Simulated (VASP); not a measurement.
# 1T-PdTe2 monolayer and its bilayer, part 4 of 6

What are the lattice, gap and band positions of 1T-PdTe2 monolayer, and what does a second sheet change?

VASP 6.6.1, plane waves and PAW; the level of theory is named at each step.

So far, gap on the k-mesh (eV): step 5 (the slab in a field, field -0.1) 0.134.

## Step 8: A rigid stacking

This step: optB86b-vdW; plane waves and PAW (Pd, Te) (VASP 6.6.1).

System of this step: bilayer of 1T-PdTe2 monolayer. The cell holds 6 atoms: 2 Pd and 4 Te. Its edges and angles: a = 3.969 Å, b = 3.969 Å, c = 25.726 Å, α = 90.0°, β = 90.0°, γ = 120.0°. upper sheet same orientation, shifted by (0.00, 0.00). Vacuum lies along c.

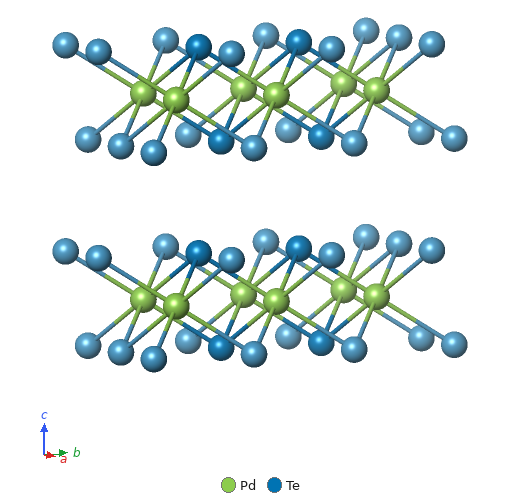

The cell of this step (palladium green, tellurium blue). 1×2×1 cells are drawn. Some periodic images of atoms are drawn too.

Two rigid sheets are set at a typed distance in several high-symmetry stackings, to find where to start. The upper sheet is shifted or turned in the plane and never flipped over.

INCAR reads:

```
SYSTEM = Te2Pd
PREC = Normal
ENCUT = 350
EDIFF = 1E-05
NELM = 120
ISMEAR = 0
SIGMA = 0.03
LREAL = .FALSE.
ALGO = Fast
GGA = MK
AGGAC = 0
LUSE_VDW = .TRUE.
PARAM1 = 0.1234
PARAM2 = 1
LASPH = .TRUE.
NBANDS = 28
LORBIT = 11
LWAVE = .FALSE.
LCHARG = .FALSE.
KPAR = 4
IDIPOL = 3
LDIPOL = .TRUE.
DIPOL = 0.5 0.5 0.5
```

POSCAR reads:

```
Te2Pd
1.0
    3.9694451875      0.0000000000      0.0000000000
   -1.9847225937      3.4376403713      0.0000000000
    0.0000000000      0.0000000000     25.7258179120
Pd Te
2 4
Direct
    0.0000000000      0.0000000000      0.3850783100
    0.0000000000      0.0000000000      0.6149216900
    0.3333333300      0.6666666700      0.3304073800
    0.6666666700      0.3333333300      0.4397492400
    0.3333333300      0.6666666700      0.5602507600
    0.6666666700      0.3333333300      0.6695926200
```

KPOINTS reads:

```
Automatic mesh
0
Gamma
9 9 1
0 0 0
```

The projector-augmented-wave data sets are Pd and Te (PBE family, release 64).

On the command line:

```console
$ mpirun -np 4 vasp_std
```

What it wrote:

```text
[banner, memory and clock lines left out]
running    4 mpi-ranks, on    1 nodes
 distrk:  each k-point on    1 cores,    4 groups
 distr:  one band on    1 cores,    1 groups

 POSCAR found type information on POSCAR PdTe
 POSCAR found :  2 types and       6 ions
 [... a notice as in an earlier step ...]

 [... a notice as in an earlier step ...]

 LDA part: xc-table for (Slater+PW92), standard interpolation
 POSCAR, INCAR and KPOINTS ok, starting setup
 FFT: planning ... GRIDC
 FFT: planning ... GRID_SOFT
 FFT: planning ... GRID
 WAVECAR not read
 entering main loop
       N       E                     dE             d eps       ncg     rms          rms(c)
DAV:   1     0.263935176273E+03    0.26394E+03   -0.13154E+04   672   0.895E+02
DAV:   2     0.934889585463E+01   -0.25459E+03   -0.24673E+03   904   0.194E+02
DAV:   3    -0.112650835568E+02   -0.20614E+02   -0.20208E+02   784   0.602E+01
DAV:   4    -0.119331980124E+02   -0.66811E+00   -0.66246E+00   908   0.114E+01
DAV:   5    -0.119461880190E+02   -0.12990E-01   -0.12986E-01   864   0.176E+00    0.146E+01
RMM:   6    -0.116377669493E+02    0.30842E+00   -0.37886E+00   684   0.108E+01    0.933E+00
RMM:   7    -0.115131381003E+02    0.12463E+00   -0.20352E+00   690   0.742E+00    0.505E+00
RMM:   8    -0.112808834943E+02    0.23225E+00   -0.66562E-01   702   0.508E+00    0.441E-01
RMM:   9    -0.112838833155E+02   -0.29998E-02   -0.36088E-02   761   0.842E-01    0.325E-01
RMM:  10    -0.112834536216E+02    0.42969E-03   -0.45986E-03   800   0.334E-01    0.211E-01
RMM:  11    -0.112831209494E+02    0.33267E-03   -0.23730E-03   734   0.248E-01    0.869E-02
RMM:  12    -0.112829482913E+02    0.17266E-03   -0.49360E-04   790   0.961E-02    0.448E-02
RMM:  13    -0.112828531316E+02    0.95160E-04   -0.24995E-04   732   0.845E-02    0.206E-02
RMM:  14    -0.112827844273E+02    0.68704E-04   -0.72334E-05   648   0.355E-02    0.110E-02
RMM:  15    -0.112827782782E+02    0.61491E-05   -0.14433E-05   454   0.186E-02
   1 F= -.11282778E+02 E0= -.11280614E+02  d E =-.432827E-02
```

Wall time 35 s (4 MPI ranks of Intel Xeon 6975P-C (Granite Rapids), shared host); peak memory 1.8 GiB; 2.1 min of CPU time.

OUTCAR, selected parts (step 8):

```text
   k-points           NKPTS =     12   k-points in BZ     NKDIM =     12   number of bands    NBANDS=     28

   ENCUT  =  350.0 eV  25.72 Ry    5.07 a.u.   6.06  6.06 39.24*2*pi/ulx,y,z

   NELECT =      44.0000    total number of electrons

 E-fermi :   0.6576

 k-point     1 :       0.0000    0.0000    0.0000
  band No.  band energies     occupation
    ...
     17      -0.6861      2.00000
     18       0.5070      2.00000
     19       0.5070      2.00000
     20       0.6655      0.70903
     21       0.6655      0.70901
     22       0.7694      0.00000
     23       2.1757      0.00000
     24       2.1757      0.00000
     25       2.3918      0.00000
     26       2.3918      0.00000
    ...

Total vdW correction in eV:      9.2818045

  Total        0.7249211      0.7249211     -1.0259814      0.0000000      0.0000000     -0.0000000
  in kB        3.3085817      3.3085817     -4.6826384      0.0000000      0.0000000     -0.0000000
  external PRESSURE =       0.6448417 kB  Pullay stress =       0.0000000 kB

 POSITION                                       TOTAL-FORCE (eV/Angst)
 -----------------------------------------------------------------------------------
      0.00000      0.00000      9.90645         0.000000      0.000000      0.269393
      0.00000      0.00000     15.81936         0.000000      0.000000     -0.269393
     -0.00000      2.29176      8.50000         0.000000     -0.000000     -0.152007
      1.98472      1.14588     11.31291        -0.000000      0.000000      0.180959
     -0.00000      2.29176     14.41291         0.000000      0.000000     -0.180959
      1.98472      1.14588     17.22582        -0.000000      0.000000      0.152007
 -----------------------------------------------------------------------------------
    total drift:                                0.000000     -0.000000     -0.000000

  FREE ENERGIE OF THE ION-ELECTRON SYSTEM (eV)
  ---------------------------------------------------
  free  energy   TOTEN  =       -11.2827782782 eV

  energy  without entropy=      -11.2784500032  energy(sigma->0) =      -11.28061414

Total vdW correction in eV:      9.2818558

 vacuum level on the upper side and lower side of the slab         5.311         5.311

[... 3 parts as in an earlier step ...]

[... 13 further parts left out ...]
```

This step gave:

* electronic cycles: 15
* electrons: 44
* free energy (TOTEN): -11.28 eV
* energy at zero smearing: -11.28 eV
* Fermi energy: 0.6576 eV

Force by atom:

| atom | x (eV/Å) | y (eV/Å) | z (eV/Å) | size |
| --- | --- | --- | --- | --- |
| Pd1 | 0.000 | 0.000 | 0.269 | 0.269 |
| Pd2 | 0.000 | 0.000 | -0.269 | 0.269 |
| Te3 | 0.000 | 0.000 | -0.152 | 0.152 |
| Te4 | 0.000 | 0.000 | 0.181 | 0.181 |
| Te5 | 0.000 | 0.000 | -0.181 | 0.181 |
| Te6 | 0.000 | 0.000 | 0.152 | 0.152 |

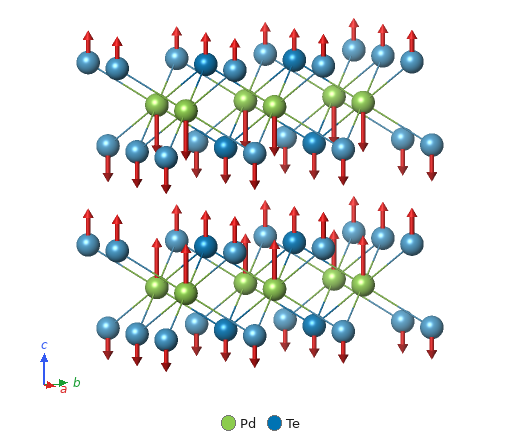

Force as arrows, the longest 0.269 eV/Å. 1×2×1 cells are drawn. Some periodic images of atoms are drawn too.

Energy at zero smearing: -11.28061 eV.

## Step 9: A rigid stacking

INCAR is that of step 8.

POSCAR reads:

```
Te2Pd
1.0
    3.9694451875      0.0000000000      0.0000000000
   -1.9847225937      3.4376403713      0.0000000000
    0.0000000000      0.0000000000     25.7258179120
Pd Te
2 4
Direct
    0.0000000000      0.0000000000      0.3850783100
    0.3333333300      0.6666666700      0.6149216900
    0.3333333300      0.6666666700      0.3304073800
    0.6666666700      0.3333333300      0.4397492400
    0.6666666700      0.3333333300      0.5602507600
    0.0000000000      1.0000000000      0.6695926200
```

KPOINTS is that of step 8.

On the command line:

```console
$ mpirun -np 4 vasp_std
```

What it wrote:

```text
[... set-up lines as in an earlier step ...]
 entering main loop
       N       E                     dE             d eps       ncg     rms          rms(c)
DAV:   1     0.264252184713E+03    0.26425E+03   -0.13137E+04   672   0.895E+02
DAV:   2     0.988283303649E+01   -0.25437E+03   -0.24706E+03   908   0.195E+02
DAV:   3    -0.111804001677E+02   -0.21063E+02   -0.20613E+02   820   0.603E+01
DAV:   4    -0.117949494058E+02   -0.61455E+00   -0.61098E+00   856   0.110E+01
[...]
RMM:  13    -0.112278712863E+02    0.76897E-04   -0.12266E-04   738   0.470E-02    0.148E-02
RMM:  14    -0.112278094642E+02    0.61822E-04   -0.37797E-05   531   0.310E-02    0.123E-02
RMM:  15    -0.112278082953E+02    0.11689E-05   -0.89462E-06   425   0.171E-02
   1 F= -.11227808E+02 E0= -.11226415E+02  d E =-.278723E-02
```

Run time: 35 s. Hardware: 4 MPI ranks; peak memory 1.8 GiB; 2.1 min of CPU time.

From OUTCAR (step 9):

```text
  Total        1.4618678      1.4618678      0.3779122      0.0000000      0.0000000      0.0000000
  in kB        6.6720491      6.6720491      1.7248132      0.0000000      0.0000000      0.0000000
  external PRESSURE =       5.0229705 kB  Pullay stress =       0.0000000 kB

 POSITION                                       TOTAL-FORCE (eV/Angst)
 -----------------------------------------------------------------------------------
      0.00000      0.00000      9.90645        -0.000000     -0.000000      0.094331
     -0.00000      2.29176     15.81936         0.000000     -0.000000     -0.094331
     -0.00000      2.29176      8.50000        -0.000000      0.000000     -0.113516
      1.98472      1.14588     11.31291         0.000000      0.000000     -0.047519
      1.98472      1.14588     14.41291         0.000000     -0.000000      0.047519
      0.00000      0.00000     17.22582         0.000000     -0.000000      0.113516
 -----------------------------------------------------------------------------------
    total drift:                                0.000001     -0.000000     -0.000007

  FREE ENERGIE OF THE ION-ELECTRON SYSTEM (eV)
  ---------------------------------------------------
  free  energy   TOTEN  =       -11.2278082953 eV

  energy  without entropy=      -11.2250210691  energy(sigma->0) =      -11.22641468

[... 2 parts as in an earlier step ...]

[... 1 further part left out ...]
[key lines of the parts left out:]
E-fermi :   0.6849
```

Energy at zero smearing: -11.22641 eV.

## Step 10: A rigid stacking

INCAR is that of step 9.

POSCAR reads:

```
Te2Pd
1.0
    3.9694451875      0.0000000000      0.0000000000
   -1.9847225937      3.4376403713      0.0000000000
    0.0000000000      0.0000000000     25.7258179120
Pd Te
2 4
Direct
    0.0000000000      0.0000000000      0.3850783100
    0.6666666700      0.3333333300      0.6149216900
    0.3333333300      0.6666666700      0.3304073800
    0.6666666700      0.3333333300      0.4397492400
    1.0000000000      0.0000000000      0.5602507600
    0.3333333300      0.6666666700      0.6695926200
```

KPOINTS is that of step 9.

On the command line:

```console
$ mpirun -np 4 vasp_std
```

What it wrote:

```text
[... set-up lines as in an earlier step ...]
 entering main loop
       N       E                     dE             d eps       ncg     rms          rms(c)
DAV:   1     0.264250440131E+03    0.26425E+03   -0.13141E+04   672   0.895E+02
DAV:   2     0.917667325715E+01   -0.25507E+03   -0.24750E+03   912   0.194E+02
DAV:   3    -0.112881481612E+02   -0.20465E+02   -0.20065E+02   804   0.604E+01
DAV:   4    -0.119148444230E+02   -0.62670E+00   -0.62435E+00   880   0.112E+01
[...]
RMM:  17    -0.112602904186E+02   -0.21969E-04   -0.35197E-06   413   0.103E-02    0.183E-03
RMM:  18    -0.112603272617E+02   -0.36843E-04   -0.18848E-05   489   0.121E-02    0.779E-04
RMM:  19    -0.112603282960E+02   -0.10343E-05   -0.11358E-06   228   0.470E-03
   1 F= -.11260328E+02 E0= -.11259114E+02  d E =-.242850E-02
```

Wall time 45 s (4 MPI ranks); peak memory 1.8 GiB.

OUTCAR, selected parts (step 10):

```text
  Total       -0.0460315     -0.0460315     -0.2630483     -0.0000000      0.0000000      0.0000000
  in kB       -0.2100904     -0.2100904     -1.2005675     -0.0000000      0.0000000      0.0000000
  external PRESSURE =      -0.5402495 kB  Pullay stress =       0.0000000 kB

 POSITION                                       TOTAL-FORCE (eV/Angst)
 -----------------------------------------------------------------------------------
      0.00000      0.00000      9.90645        -0.000000      0.000000      0.096838
      1.98472      1.14588     15.81936         0.000000     -0.000000     -0.096838
     -0.00000      2.29176      8.50000        -0.000000     -0.000000     -0.137713
      1.98472      1.14588     11.31291        -0.000000      0.000000      0.219793
      0.00000      0.00000     14.41291         0.000000     -0.000000     -0.219793
     -0.00000      2.29176     17.22582        -0.000000      0.000000      0.137713
 -----------------------------------------------------------------------------------
    total drift:                               -0.000001      0.000000      0.000007

  FREE ENERGIE OF THE ION-ELECTRON SYSTEM (eV)
  ---------------------------------------------------
  free  energy   TOTEN  =       -11.2603282960 eV

  energy  without entropy=      -11.2578997962  energy(sigma->0) =      -11.25911405

[... 2 parts as in an earlier step ...]

[... 1 further part left out ...]
[key lines of the parts left out:]
E-fermi :   0.6031
```

Energy at zero smearing: -11.25911 eV.

## Step 11: A rigid stacking

INCAR is that of step 10.

POSCAR reads:

```
Te2Pd
1.0
    3.9694451875      0.0000000000      0.0000000000
   -1.9847225937      3.4376403713      0.0000000000
    0.0000000000      0.0000000000     25.7258179120
Pd Te
2 4
Direct
    0.0000000000      0.0000000000      0.3850783100
    0.0000000000      0.0000000000      0.6149216900
    0.3333333300      0.6666666700      0.3304073800
    0.6666666700      0.3333333300      0.4397492400
    0.6666666700      0.3333333300      0.5602507600
    0.3333333300      0.6666666700      0.6695926200
```

KPOINTS is that of step 10.

On the command line:

```console
$ mpirun -np 4 vasp_std
```

What it wrote:

```text
[... set-up lines as in an earlier step ...]
 entering main loop
       N       E                     dE             d eps       ncg     rms          rms(c)
DAV:   1     0.265117134826E+03    0.26512E+03   -0.13161E+04   672   0.895E+02
DAV:   2     0.991876424242E+01   -0.25520E+03   -0.24776E+03   920   0.195E+02
DAV:   3    -0.110355417748E+02   -0.20954E+02   -0.20485E+02   812   0.601E+01
DAV:   4    -0.116937426690E+02   -0.65820E+00   -0.65591E+00   852   0.114E+01
[...]
RMM:  17    -0.111158803956E+02   -0.62743E-04   -0.17727E-05   480   0.115E-02    0.117E-03
RMM:  18    -0.111158951994E+02   -0.14804E-04   -0.99644E-06   433   0.854E-03    0.850E-04
RMM:  19    -0.111158976339E+02   -0.24345E-05   -0.21821E-06   249   0.527E-03
   1 F= -.11115898E+02 E0= -.11114697E+02  d E =-.240092E-02
```

The job ended after 45 s (4 MPI ranks; peak memory 1.8 GiB; 2.7 min of CPU time).

Parts of OUTCAR (step 11):

```text
  Total        1.2375924      1.2375924      1.2547892      0.0000000      0.0000000      0.0000000
  in kB        5.6484432      5.6484432      5.7269306      0.0000000      0.0000000      0.0000000
  external PRESSURE =       5.6746057 kB  Pullay stress =       0.0000000 kB

 POSITION                                       TOTAL-FORCE (eV/Angst)
 -----------------------------------------------------------------------------------
      0.00000      0.00000      9.90645        -0.000000     -0.000000      0.134680
      0.00000      0.00000     15.81936        -0.000000     -0.000000     -0.134680
     -0.00000      2.29176      8.50000         0.000000      0.000000     -0.190487
      1.98472      1.14588     11.31291        -0.000000     -0.000000     -0.194862
      1.98472      1.14588     14.41291         0.000000     -0.000000      0.194862
     -0.00000      2.29176     17.22582         0.000000     -0.000000      0.190487
 -----------------------------------------------------------------------------------
    total drift:                                0.000008     -0.000005      0.000000

  FREE ENERGIE OF THE ION-ELECTRON SYSTEM (eV)
  ---------------------------------------------------
  free  energy   TOTEN  =       -11.1158976339 eV

  energy  without entropy=      -11.1134967130  energy(sigma->0) =      -11.11469717

[... 2 parts as in an earlier step ...]

[... 1 further part left out ...]
[key lines of the parts left out:]
E-fermi :   0.5598
```

Energy at zero smearing: -11.11470 eV.

## Step 12: A rigid stacking

INCAR is that of step 11.

POSCAR reads:

```
Te2Pd
1.0
    3.9694451875      0.0000000000      0.0000000000
   -1.9847225937      3.4376403713      0.0000000000
    0.0000000000      0.0000000000     25.7258179120
Pd Te
2 4
Direct
    0.0000000000      0.0000000000      0.3850783100
    0.3333333300      0.6666666700      0.6149216900
    0.3333333300      0.6666666700      0.3304073800
    0.6666666700      0.3333333300      0.4397492400
    0.0000000000      1.0000000000      0.5602507600
    0.6666666700      0.3333333300      0.6695926200
```

KPOINTS is that of step 11.

On the command line:

```console
$ mpirun -np 4 vasp_std
```

What it wrote:

```text
[... set-up lines as in an earlier step ...]
 entering main loop
       N       E                     dE             d eps       ncg     rms          rms(c)
DAV:   1     0.262969381459E+03    0.26297E+03   -0.13148E+04   672   0.895E+02
DAV:   2     0.887407056260E+01   -0.25410E+03   -0.24653E+03   932   0.194E+02
DAV:   3    -0.113095197386E+02   -0.20184E+02   -0.19792E+02   776   0.596E+01
DAV:   4    -0.119598095169E+02   -0.65029E+00   -0.64616E+00   868   0.114E+01
[...]
RMM:  14    -0.113083587952E+02    0.10080E-03   -0.10146E-04   711   0.443E-02    0.165E-02
RMM:  15    -0.113083244907E+02    0.34304E-04   -0.25187E-05   505   0.228E-02    0.590E-03
RMM:  16    -0.113083213338E+02    0.31569E-05   -0.82481E-06   444   0.144E-02
   1 F= -.11308321E+02 E0= -.11305824E+02  d E =-.499518E-02
```

The job ended after 37 s (4 MPI ranks; peak memory 1.8 GiB; 2.3 min of CPU time).

From OUTCAR (step 12):

```text
  Total        0.5417451      0.5417451     -0.9384319      0.0000000     -0.0000000     -0.0000000
  in kB        2.4725558      2.4725558     -4.2830575      0.0000000     -0.0000000     -0.0000000
  external PRESSURE =       0.2206847 kB  Pullay stress =       0.0000000 kB

 POSITION                                       TOTAL-FORCE (eV/Angst)
 -----------------------------------------------------------------------------------
      0.00000      0.00000      9.90645        -0.000000      0.000000      0.136244
     -0.00000      2.29176     15.81936        -0.000000      0.000000     -0.162511
     -0.00000      2.29176      8.50000         0.000000     -0.000000     -0.101539
      1.98472      1.14588     11.31291         0.000000      0.000000      0.243942
      0.00000      0.00000     14.41291        -0.000000      0.000000     -0.206493
      1.98472      1.14588     17.22582        -0.000000      0.000000      0.090358
 -----------------------------------------------------------------------------------
    total drift:                                0.000004     -0.000000     -0.000947

  FREE ENERGIE OF THE ION-ELECTRON SYSTEM (eV)
  ---------------------------------------------------
  free  energy   TOTEN  =       -11.3083213338 eV

  energy  without entropy=      -11.3033261559  energy(sigma->0) =      -11.30582374

[... 2 parts as in an earlier step ...]

[... 1 further part left out ...]
[key lines of the parts left out:]
E-fermi :   0.6787
```

Energy at zero smearing: -11.30582 eV.

[end of part 4 of 6]

[Lines on the potential files, build, host, timing and source positions are cut from VASP's logs without a mark.]

[Logs are printed without paths, hosts, clocks, repeated set-up lines and the standing remarks that a program may print on its own settings, such as how far it seeks lower states.]

[Hosts, paths, dates, database ids (printed as entryN), source tags and the programs' standing remarks are cut or masked in the printed files.]

[Runs that stopped without an error message from VASP are left out.]

[In band tables of VASP the shares of atoms and orbitals are scaled to a sum of 1 inside the atoms' spheres.]
